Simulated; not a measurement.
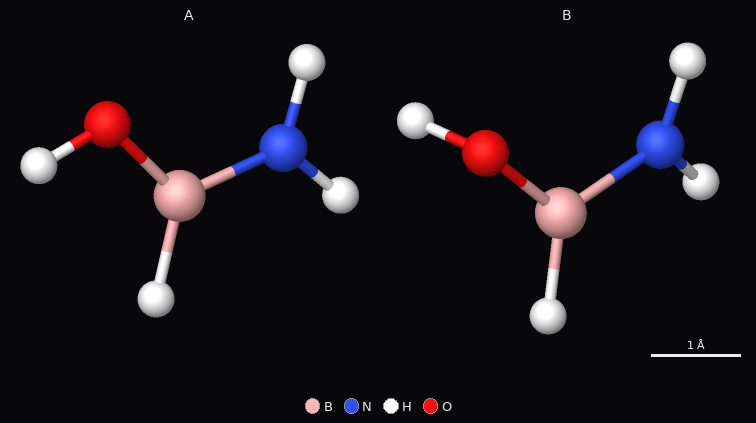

Two geometries of BNH4O, drawn at one scale. One is the start of a relaxation, the other its converged end. Style: ball-and-stick. Shown from a free direction.

The calculation used RKS r2SCAN-D4/def2-SVP. Settings: no spin polarisation; force threshold 0.02 eV/Å; at most 40 steps.

Which one is relaxed?

Structure A is the relaxed one. The run prepares the start of a later molecular dynamics calculation, from a guessed geometry. An H atom moves most after the best rigid fit: 0.72 Å. Largest moves by element: H 0.72 Å, O 0.46 Å, B 0.26 Å, N 0.04 Å. Near-neighbour distances that change, for instance: B–N 1.550 → 1.403 Å, H–O 1.010 → 0.962 Å, H–N 1.060 → 1.014 Å, B–O 1.410 → 1.372 Å. Bond angles that change, for instance: H–N–H 120.0° → 114.5°, B–N–H 120.0° → 123.0°, B–O–H 109.5° → 112.1°. Among other motions, groups turn about B–O by about 90°. After 9 geometry steps the energy has fallen by 100.0 kJ/mol. Largest force component: 3.4 eV/Å at the start, 0.0039 eV/Å at the end. The run took 25 s on 1 thread of Arm Neoverse V1, with other jobs on the host, peak memory 0.13 GiB.
